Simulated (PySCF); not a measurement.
## Spin–spin coupling calculation, with input and output: C₂H₂F₄

The run: spin–spin coupling calculation of C₂H₂F₄. Method and program: B3LYP/pcJ-1 indirect spin-spin coupling, non-relativistic, gas phase (PySCF 2.14.0).

The geometry comes from this level: PBE0-D3(BJ)/def2-SVP. Figures and captions count atoms from 1; the log counts them from 0 in places.

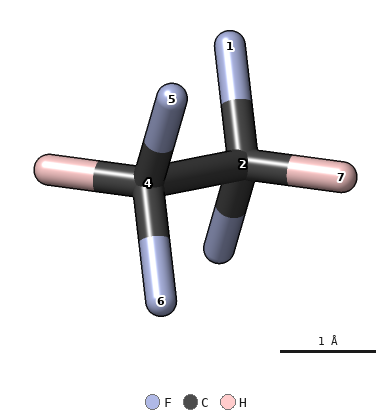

*The structure (stick view, seen at a tilt; atoms are numbered from 1 in the order of the input).*

Bond lengths as drawn: C–C 1.52 Å, C–F 1.34 Å and C–H 1.10 Å.

## The input
```
{"job": {"xc": "B3LYP", "basis": "pcJ-1", "kind": "j"}, "charge": 0, "multiplicity": 1}
F      1.049365     0.798441    -1.143834
C      0.754447     0.094895    -0.038837
F      1.336547    -1.112479    -0.123730
C     -0.752187    -0.092528     0.032696
F     -1.334310     1.114845     0.117557
F     -1.047084    -0.796067     1.137699
H      1.130349     0.627126     0.852859
H     -1.128070    -0.624818    -0.858974
```

The first line tells a small driver script what to run in PySCF; the rest is the geometry in Å.

Run on 1 CPU thread, shared host.

Command:
```bash
OMP_NUM_THREADS=1 python <driver script> task.json out
```

## The program's output
```
coarse grid: 7760 points
cycle   1  E = -476.5933254741  dE =  8.493e-01  |g| = 9.482e-01  |ddm| = 2.262e+00
cycle   2  E = -476.3886759540  dE =  2.046e-01  |g| = 1.533e+00  |ddm| = 1.105e+00
cycle   3  E = -476.7276919912  dE = -3.390e-01  |g| = 3.904e-02  |ddm| = 6.996e-01
cycle   4  E = -476.7279014998  dE = -2.095e-04  |g| = 8.540e-03  |ddm| = 2.212e-02
cycle   5  E = -476.7279109696  dE = -9.470e-06  |g| = 9.404e-04  |ddm| = 3.934e-03
final grid: 79576 points
cycle   6  E = -476.7823770942  dE = -1.761e-04  |g| = 7.329e-03  |ddm| = 1.189e-02
cycle   7  E = -476.7823668829  dE =  1.021e-05  |g| = 1.112e-02  |ddm| = 8.153e-03
cycle   8  E = -476.7823849779  dE = -1.810e-05  |g| = 3.146e-04  |ddm| = 4.833e-03
cycle   9  E = -476.7823849866  dE = -8.747e-09  |g| = 1.976e-04  |ddm| = 3.643e-04
cycle  10  E = -476.7823849944  dE = -7.756e-09  |g| = 1.296e-05  |ddm| = 1.453e-04
cycle  11  E = -476.7823849944  dE = -1.660e-11  |g| = 4.786e-06  |ddm| = 7.241e-06
```

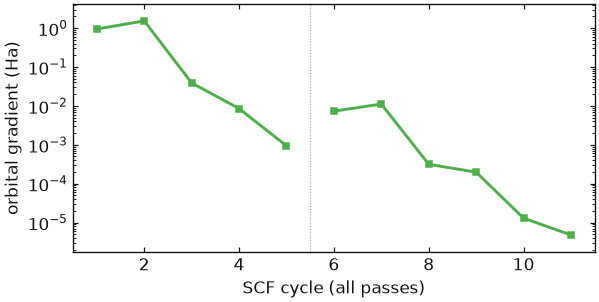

*Convergence of the self-consistent field: orbital gradient against the SCF cycle. The dotted line marks the change from a coarse to the final integration grid.*

The first 5 cycles use a coarse grid, the final grid takes over at cycle 6, and the field converges after 11 cycles in all.

```
converged SCF energy = -476.7823849944

Indirect spin-spin couplings (Hz)
  i      j    bonds     total        FC       PSO       DSO        SD
  0 F    1 C    1   -308.176  -307.089   -15.040     1.119    12.835
  0 F    2 F    2    283.611    45.637   147.982    -0.639    90.630
  0 F    3 C    2     36.633    38.969    -3.094     0.223     0.534
  0 F    4 F    3    -11.676    -2.952    -8.586     0.052    -0.190
  0 F    5 F    3    -10.870   -21.816    -7.983    -1.650    20.580
  0 F    6 H    2     61.600    64.114     1.614    -0.878    -3.250
  0 F    7 H    3      2.774     2.861     0.155     0.144    -0.386
  1 C    2 F    1   -308.248  -307.235   -14.988     1.119    12.856
  1 C    3 C    1     68.885    67.809    -0.904     0.440     1.539
  1 C    4 F    2     36.488    38.834    -3.103     0.222     0.535
  1 C    5 F    2     36.634    38.971    -3.094     0.223     0.534
  1 C    6 H    1    191.558   190.862    -1.257     1.638     0.314
  1 C    7 H    2      0.204     0.051    -0.071     0.183     0.041
  2 F    3 C    2     36.489    38.835    -3.103     0.222     0.534
  2 F    4 F    3    -10.840   -21.881    -7.912    -1.650    20.603
  2 F    5 F    3    -11.684    -2.962    -8.584     0.052    -0.190
  2 F    6 H    2     61.632    64.154     1.609    -0.876    -3.255
  2 F    7 H    3      2.782     2.872     0.154     0.143    -0.387
  3 C    4 F    1   -308.257  -307.245   -14.988     1.119    12.856
  3 C    5 F    1   -308.175  -307.088   -15.041     1.119    12.835
  3 C    6 H    2      0.204     0.051    -0.071     0.183     0.041
  3 C    7 H    1    191.558   190.862    -1.257     1.638     0.314
  4 F    5 F    2    283.615    45.635   147.989    -0.639    90.631
  4 F    6 H    3      2.780     2.870     0.154     0.142    -0.387
  4 F    7 H    2     61.633    64.155     1.609    -0.876    -3.255
  5 F    6 H    3      2.775     2.862     0.154     0.144    -0.386
  5 F    7 H    2     61.600    64.115     1.614    -0.878    -3.250
  6 H    7 H    3      6.358     6.393     2.748    -2.818     0.035
```

## Key numbers

| quantity | value |
| --- | --- |
| outcome | converged |
| total energy | −476.782385 hartree |
| HOMO | −9.58 eV |
| LUMO | 1.26 eV |
| dipole moment | 0.00 D |
| wall time | 29 s |
| peak memory | 0.75 GiB |

Hardware used: one thread of Arm Neoverse V2. The machine was shared with other jobs.
